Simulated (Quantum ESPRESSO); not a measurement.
# Relaxation of cell and atoms, with input and output: GaSb (part 1 of 2)

GaSb (I-4m2, 2 atoms in the cell), computed with Kohn-Sham DFT of a periodic cell, PBEsol, PseudoDojo 0.4.1 SR PBEsol standard (Quantum ESPRESSO 7.5).

The run did not end well.

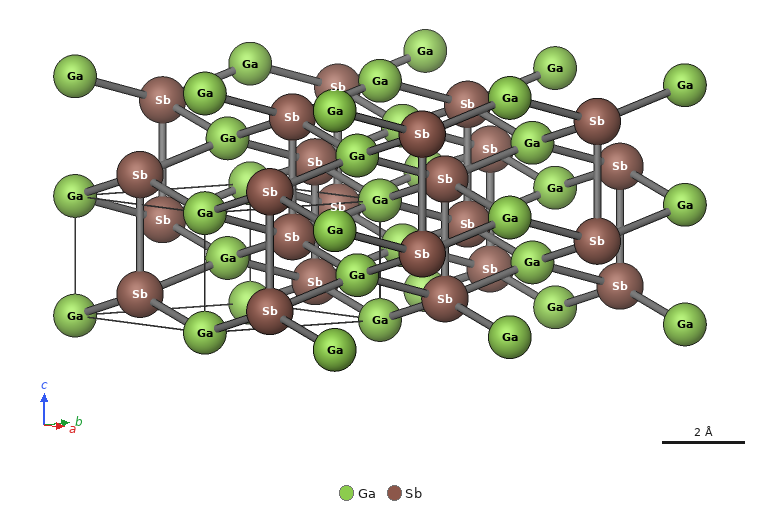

Figure 1. The structure as given in the input (ball-and-stick view of the cell 2 times as large as that of the calculation, set on its symmetry axes, repeated 2 × 2 × 2, seen at an oblique angle). An atom can appear more than once, as a periodic image.

**The input**
```
&CONTROL
  calculation = 'vc-relax'
  prefix = 'pwscf'
  outdir = './tmp'
  pseudo_dir = './pseudo'
  tprnfor = .true.
  tstress = .true.
  disk_io = 'low'
  nstep = 40
  forc_conv_thr = 0.0004
  etot_conv_thr = 1d-05
/
&SYSTEM
  ibrav = 0
  nat = 2
  ntyp = 2
  ecutwfc = 80
  nbnd = 21
  occupations = 'smearing'
  smearing = 'gaussian'
  degauss = 0.00734986
/
&ELECTRONS
  conv_thr = 4d-10
  electron_maxstep = 120
  mixing_beta = 0.5
/
&IONS
  ion_dynamics = 'bfgs'
/
&CELL
  cell_dynamics = 'bfgs'
  press = 60
  press_conv_thr = 0.3
/
ATOMIC_SPECIES
Ga    69.7230 Ga.upf
Sb   121.7600 Sb.upf
CELL_PARAMETERS angstrom
  -2.6750000000    2.6750000000    1.4750000000
   2.6750000000   -2.6750000000    1.4750000000
   2.6750000000    2.6750000000   -1.4750000000
ATOMIC_POSITIONS crystal
Ga     0.0000000000    0.0000000000    0.0000000000
Sb     0.7500000000    0.2500000000    0.5000000000
K_POINTS automatic
23 23 23 0 0 0
```

Command:
```bash
OMP_NUM_THREADS=1 pw.x -in pw.in > pw.out
```

**What the program printed**
```
This program is part of the open-source Quantum ESPRESSO suite
     for quantum simulation of materials; please cite
         "P. Giannozzi et al., J. Phys.:Condens. Matter 21 395502 (2009);
         "P. Giannozzi et al., J. Phys.:Condens. Matter 29 465901 (2017);
         "P. Giannozzi et al., J. Chem. Phys. 152 154105 (2020);
          URL
     in publications or presentations arising from this work. More details at

     Message from routine setup:
     using ibrav=0 with symmetry is DISCOURAGED, use correct ibrav instead

     G-vector sticks info
     --------------------
     sticks:   dense  smooth     PW     G-vecs:    dense   smooth      PW
     Sum        1011    1011    315                27503    27503    4805

     Using Slab Decomposition

     bravais-lattice index     =            0
     lattice parameter (alat)  =       7.6731  a.u.
     unit-cell volume          =     284.9025 (a.u.)^3
     number of atoms/cell      =            2
     number of atomic types    =            2
     number of electrons       =        28.00
     number of Kohn-Sham states=           21
     kinetic-energy cutoff     =      80.0000  Ry
     charge density cutoff     =     320.0000  Ry
     scf convergence threshold =      4.0E-10
     mixing beta               =       0.5000
     number of iterations used =            8  plain     mixing
     energy convergence thresh.=      1.0E-05
     force convergence thresh. =      4.0E-04
     press convergence thresh. =      3.0E-01
     Exchange-correlation= PBESOL
                           (   1   4  10   8   0   0   0)
     nstep                     =           40

     celldm(1)=   7.673050  celldm(2)=   0.000000  celldm(3)=   0.000000
     celldm(4)=   0.000000  celldm(5)=   0.000000  celldm(6)=   0.000000

     crystal axes: (cart. coord. in units of alat)
               a(1) = (  -0.658802   0.658802   0.363264 )
               a(2) = (   0.658802  -0.658802   0.363264 )
               a(3) = (   0.658802   0.658802  -0.363264 )

     reciprocal axes: (cart. coord. in units 2 pi/alat)
               b(1) = ( -0.000000  0.758954  1.376408 )
               b(2) = (  0.758954 -0.000000  1.376408 )
               b(3) = (  0.758954  0.758954  0.000000 )

     PseudoPot. # 1 for Ga read from file:
     Ga.upf
     Pseudo is Norm-conserving + core correction, Zval = 13.0
     Generated using ONCVPSP code by D. R. Hamann
     Using radial grid of 1902 points,  6 beta functions with:
                l(1) =   0
                l(2) =   0
                l(3) =   1
                l(4) =   1
                l(5) =   2
                l(6) =   2

     PseudoPot. # 2 for Sb read from file:
     Sb.upf
     Pseudo is Norm-conserving + core correction, Zval = 15.0
     Generated using ONCVPSP code by D. R. Hamann
     Using radial grid of 1434 points,  6 beta functions with:
                l(1) =   0
                l(2) =   0
                l(3) =   1
                l(4) =   1
                l(5) =   2
                l(6) =   2

     atomic species   valence    mass     pseudopotential
     Ga               13.00    69.72300     Ga( 1.00)
     Sb               15.00   121.76000     Sb( 1.00)

      8 Sym. Ops. (no inversion) found

   Cartesian axes

     site n.     atom                  positions (alat units)
         1        Ga     tau(   1) = (   0.0000000   0.0000000   0.0000000  )
         2        Sb     tau(   2) = (   0.0000000   0.6588016   0.1816322  )

     number of k points=   936  Gaussian smearing, width (Ry)=  0.0073

     Number of k-points >= 100: set verbosity='high' to print them.

     Dense  grid:    27503 G-vectors     FFT dimensions: (  45,  45,  45)

     Initial potential from superposition of free atoms

     starting charge      27.9970, renormalised to      28.0000
     Starting wfcs are   18 randomized atomic wfcs +    3 random wfcs

     Self-consistent Calculation

     iteration #  1     ecut=    80.00 Ry     beta= 0.50
     Davidson diagonalization with overlap
     ethr =  1.00E-02,  avg # of iterations =  3.9

     Threshold (ethr) on eigenvalues was too large:
     Diagonalizing with lowered threshold

     Davidson diagonalization with overlap
     c_bands:  1 eigenvalues not converged
     ethr =  3.75E-05,  avg # of iterations =  6.0

     total energy              =    -334.26135663 Ry
     estimated scf accuracy    <       0.01095305 Ry

     iteration #  2     ecut=    80.00 Ry     beta= 0.50
     Davidson diagonalization with overlap
     ethr =  3.91E-05,  avg # of iterations =  2.0

     total energy              =    -334.26228343 Ry
     estimated scf accuracy    <       0.00138904 Ry

     iteration #  3     ecut=    80.00 Ry     beta= 0.50
     Davidson diagonalization with overlap
     ethr =  4.96E-06,  avg # of iterations =  2.3

     total energy              =    -334.26237225 Ry
     estimated scf accuracy    <       0.00014504 Ry

     iteration #  4     ecut=    80.00 Ry     beta= 0.50
     Davidson diagonalization with overlap
     ethr =  5.18E-07,  avg # of iterations =  1.5

     total energy              =    -334.26237743 Ry
     estimated scf accuracy    <       0.00000773 Ry

     iteration #  5     ecut=    80.00 Ry     beta= 0.50
     Davidson diagonalization with overlap
     ethr =  2.76E-08,  avg # of iterations =  2.1

     total energy              =    -334.26237844 Ry
     estimated scf accuracy    <       0.00000014 Ry

     iteration #  6     ecut=    80.00 Ry     beta= 0.50
     Davidson diagonalization with overlap
     ethr =  4.94E-10,  avg # of iterations =  3.8

     total energy              =    -334.26237851 Ry
     estimated scf accuracy    <       0.00000001 Ry

     iteration #  7     ecut=    80.00 Ry     beta= 0.50
     Davidson diagonalization with overlap
     ethr =  4.04E-11,  avg # of iterations =  2.0

     total energy              =    -334.26237851 Ry
     estimated scf accuracy    <          6.8E-10 Ry

     iteration #  8     ecut=    80.00 Ry     beta= 0.50
     Davidson diagonalization with overlap
     ethr =  2.41E-12,  avg # of iterations =  2.1

     End of self-consistent calculation

     Number of k-points >= 100: set verbosity='high' to print the bands.

     the Fermi energy is    12.7178 ev

!    total energy              =    -334.26237851 Ry
     estimated scf accuracy    <          6.5E-11 Ry
     smearing contrib. (-TS)   =      -0.00026586 Ry
     internal energy E=F+TS    =    -334.26211265 Ry

     The total energy is F=E-TS. E is the sum of the following terms:
     one-electron contribution =    -110.50589463 Ry
     hartree contribution      =      77.91169139 Ry
     xc contribution           =     -86.54213616 Ry
     ewald contribution        =    -215.12577326 Ry

     convergence has been achieved in   8 iterations

     Forces acting on atoms (cartesian axes, Ry/au):

     atom    1 type  1   force =     0.00000000    0.00000000    0.00000000
     atom    2 type  2   force =     0.00000000    0.00000000    0.00000000

     Total force =     0.000000     Total SCF correction =     0.000000

     Computing stress (Cartesian axis) and pressure

          total   stress  (Ry/bohr**3)                   (kbar)     P=       59.02
   0.00035451   0.00000000   0.00000000           52.15        0.00        0.00
  -0.00000000   0.00035451   0.00000000           -0.00       52.15        0.00
   0.00000000   0.00000000   0.00049463            0.00        0.00       72.76

     BFGS Geometry Optimization
     Energy error            =      9.4E-05 Ry
     Gradient error          =      0.0E+00 Ry/Bohr
     Cell gradient error     =      1.3E+01 kbar

     number of scf cycles    =   1
     number of bfgs steps    =   0

     enthalpy           new  =    -334.1461748600 Ry

     new trust radius        =       0.0073222115 bohr
     new conv_thr            =       0.0000000004 Ry

     new unit-cell volume =    284.75907 a.u.^3 (    42.19694 Ang^3 )
     density =      7.53526 g/cm^3

CELL_PARAMETERS (angstrom)
  -2.671431161   2.671431161   1.478199309
   2.671431161  -2.671431161   1.478199309
   2.671431161   2.671431161  -1.478199309

ATOMIC_POSITIONS (crystal)
Ga               0.0000000000        0.0000000000        0.0000000000
Sb               0.7500000000        0.2500000000        0.5000000000

     NEW-OLD atomic charge density approx. for the potential
     New effective cutoffs (rho, wfc):  320.14   80.21

     Self-consistent Calculation

     iteration #  1     ecut=    80.00 Ry     beta= 0.50
     Davidson diagonalization with overlap
     ethr =  1.00E-06,  avg # of iterations =  4.9

     Threshold (ethr) on eigenvalues was too large:
     Diagonalizing with lowered threshold

     Davidson diagonalization with overlap
     ethr =  2.14E-09,  avg # of iterations =  3.4

     total energy              =    -334.26240528 Ry
     estimated scf accuracy    <       0.00000065 Ry

     iteration #  2     ecut=    80.00 Ry     beta= 0.50
     Davidson diagonalization with overlap
     ethr =  2.31E-09,  avg # of iterations =  1.1

     total energy              =    -334.26240529 Ry
     estimated scf accuracy    <       0.00000008 Ry

     iteration #  3     ecut=    80.00 Ry     beta= 0.50
     Davidson diagonalization with overlap
     ethr =  3.01E-10,  avg # of iterations =  2.0

     total energy              =    -334.26240529 Ry
     estimated scf accuracy    <          2.8E-09 Ry

     iteration #  4     ecut=    80.00 Ry     beta= 0.50
     Davidson diagonalization with overlap
     ethr =  1.00E-11,  avg # of iterations =  2.5

     End of self-consistent calculation

     Number of k-points >= 100: set verbosity='high' to print the bands.

     the Fermi energy is    12.7288 ev

!    total energy              =    -334.26240530 Ry
     estimated scf accuracy    <          3.6E-10 Ry
     smearing contrib. (-TS)   =      -0.00027289 Ry
     internal energy E=F+TS    =    -334.26213241 Ry

     The total energy is F=E-TS. E is the sum of the following terms:
     one-electron contribution =    -110.45505754 Ry
     hartree contribution      =      77.89446206 Ry
     xc contribution           =     -86.54275106 Ry
     ewald contribution        =    -215.15878587 Ry

     convergence has been achieved in   4 iterations

     Forces acting on atoms (cartesian axes, Ry/au):

     atom    1 type  1   force =     0.00000000    0.00000000    0.00000000
     atom    2 type  2   force =     0.00000000    0.00000000    0.00000000

     Total force =     0.000000     Total SCF correction =     0.000000

     Computing stress (Cartesian axis) and pressure

          total   stress  (Ry/bohr**3)                   (kbar)     P=       59.44
   0.00036591   0.00000000   0.00000000           53.83        0.00        0.00
   0.00000000   0.00036591  -0.00000000            0.00       53.83       -0.00
  -0.00000000  -0.00000000   0.00048037           -0.00       -0.00       70.67

     Energy error            =      8.5E-05 Ry
     Gradient error          =      0.0E+00 Ry/Bohr
     Cell gradient error     =      1.1E+01 kbar

     number of scf cycles    =   2
     number of bfgs steps    =   1

     enthalpy           old  =    -334.1461748600 Ry
     enthalpy           new  =    -334.1462601275 Ry

     CASE: enthalpy          _new < enthalpy          _old

     WARNING: bfgs curvature condition failed, Theta= 0.984
     new trust radius        =       0.0109567875 bohr
     new conv_thr            =            4.0E-12 Ry

     new unit-cell volume =    284.60246 a.u.^3 (    42.17373 Ang^3 )
     density =      7.53941 g/cm^3

CELL_PARAMETERS (angstrom)
  -2.666371772   2.666371772   1.482998273
   2.666371772  -2.666371772   1.482998273
   2.666371772   2.666371772  -1.482998273

ATOMIC_POSITIONS (crystal)
Ga               0.0000000000        0.0000000000        0.0000000000
Sb               0.7500000000        0.2500000000        0.5000000000

     NEW-OLD atomic charge density approx. for the potential
     New effective cutoffs (rho, wfc):  321.14   80.52

     Self-consistent Calculation

     iteration #  1     ecut=    80.00 Ry     beta= 0.50
     Davidson diagonalization with overlap
     ethr =  1.00E-06,  avg # of iterations =  5.4

     Threshold (ethr) on eigenvalues was too large:
     Diagonalizing with lowered threshold

     Davidson diagonalization with overlap
     ethr =  4.53E-09,  avg # of iterations =  2.7

     total energy              =    -334.26243796 Ry
     estimated scf accuracy    <       0.00000137 Ry

     iteration #  2     ecut=    80.00 Ry     beta= 0.50
     Davidson diagonalization with overlap
     ethr =  4.90E-09,  avg # of iterations =  1.3

     total energy              =    -334.26243800 Ry
     estimated scf accuracy    <       0.00000018 Ry

     iteration #  3     ecut=    80.00 Ry     beta= 0.50
     Davidson diagonalization with overlap
     ethr =  6.30E-10,  avg # of iterations =  2.0

     total energy              =    -334.26243802 Ry
     estimated scf accuracy    <          9.0E-09 Ry

     iteration #  4     ecut=    80.00 Ry     beta= 0.50
     Davidson diagonalization with overlap
     ethr =  3.21E-11,  avg # of iterations =  2.3

     total energy              =    -334.26243802 Ry
     estimated scf accuracy    <          7.6E-10 Ry

     iteration #  5     ecut=    80.00 Ry     beta= 0.50
     Davidson diagonalization with overlap
     ethr =  2.72E-12,  avg # of iterations =  2.4

     total energy              =    -334.26243802 Ry
     estimated scf accuracy    <          2.0E-11 Ry

     iteration #  6     ecut=    80.00 Ry     beta= 0.50
     Davidson diagonalization with overlap
     ethr =  1.00E-13,  avg # of iterations =  3.2

     End of self-consistent calculation

     Number of k-points >= 100: set verbosity='high' to print the bands.

     the Fermi energy is    12.7405 ev

!    total energy              =    -334.26243802 Ry
     estimated scf accuracy    <          2.7E-12 Ry
     smearing contrib. (-TS)   =      -0.00027927 Ry
     internal energy E=F+TS    =    -334.26215875 Ry

     The total energy is F=E-TS. E is the sum of the following terms:
     one-electron contribution =    -110.40487671 Ry
     hartree contribution      =      77.87798735 Ry
     xc contribution           =     -86.54341698 Ry
     ewald contribution        =    -215.19185240 Ry

     convergence has been achieved in   6 iterations

     Forces acting on atoms (cartesian axes, Ry/au):

     atom    1 type  1   force =    -0.00000000   -0.00000000    0.00000000
     atom    2 type  2   force =     0.00000000    0.00000000    0.00000000

     Total force =     0.000000     Total SCF correction =     0.000000

     Computing stress (Cartesian axis) and pressure

          total   stress  (Ry/bohr**3)                   (kbar)     P=       59.82
   0.00037878  -0.00000000  -0.00000000           55.72       -0.00       -0.00
  -0.00000000   0.00037878   0.00000000           -0.00       55.72        0.00
  -0.00000000  -0.00000000   0.00046232           -0.00       -0.00       68.01

     Energy error            =      9.7E-05 Ry
     Gradient error          =      2.4E-30 Ry/Bohr
     Cell gradient error     =      8.0E+00 kbar

     number of scf cycles    =   3
     number of bfgs steps    =   2

     enthalpy           old  =    -334.1462601275 Ry
     enthalpy           new  =    -334.1463567285 Ry

     CASE: enthalpy          _new < enthalpy          _old

     new trust radius        =       0.0163774917 bohr
     new conv_thr            =            4.0E-12 Ry

     new unit-cell volume =    284.42382 a.u.^3 (    42.14726 Ang^3 )
     density =      7.54414 g/cm^3

CELL_PARAMETERS (angstrom)
  -2.659089055   2.659089055   1.490196718
   2.659089055  -2.659089055   1.490196718
   2.659089055   2.659089055  -1.490196718

ATOMIC_POSITIONS (crystal)
Ga               0.0000000000        0.0000000000       -0.0000000000
Sb               0.7500000000        0.2500000000        0.5000000000

     NEW-OLD atomic charge density approx. for the potential
     New effective cutoffs (rho, wfc):  322.73   80.96

     Self-consistent Calculation

     iteration #  1     ecut=    80.00 Ry     beta= 0.50
     Davidson diagonalization with overlap
     c_bands:  1 eigenvalues not converged
     ethr =  1.00E-06,  avg # of iterations =  5.6

     Threshold (ethr) on eigenvalues was too large:
     Diagonalizing with lowered threshold

     Davidson diagonalization with overlap
     ethr =  9.87E-09,  avg # of iterations =  2.1

     total energy              =    -334.26245558 Ry
     estimated scf accuracy    <       0.00000294 Ry

     iteration #  2     ecut=    80.00 Ry     beta= 0.50
     Davidson diagonalization with overlap
     ethr =  1.05E-08,  avg # of iterations =  1.4

     total energy              =    -334.26245569 Ry
     estimated scf accuracy    <       0.00000037 Ry

     iteration #  3     ecut=    80.00 Ry     beta= 0.50
     Davidson diagonalization with overlap
     ethr =  1.32E-09,  avg # of iterations =  2.0

     total energy              =    -334.26245572 Ry
     estimated scf accuracy    <       0.00000002 Ry

     iteration #  4     ecut=    80.00 Ry     beta= 0.50
     Davidson diagonalization with overlap
     ethr =  8.39E-11,  avg # of iterations =  2.1

     total energy              =    -334.26245573 Ry
     estimated scf accuracy    <          1.6E-09 Ry

     iteration #  5     ecut=    80.00 Ry     beta= 0.50
     Davidson diagonalization with overlap
     ethr =  5.66E-12,  avg # of iterations =  2.6

     total energy              =    -334.26245573 Ry
     estimated scf accuracy    <          3.4E-11 Ry
```

Run time: the PBEsol cell relaxation behind this (2 atoms in its input) was stopped at its time limit after 67 min of wall time on one thread of Intel Xeon Platinum 8488C (Sapphire Rapids). The host was shared with other jobs.
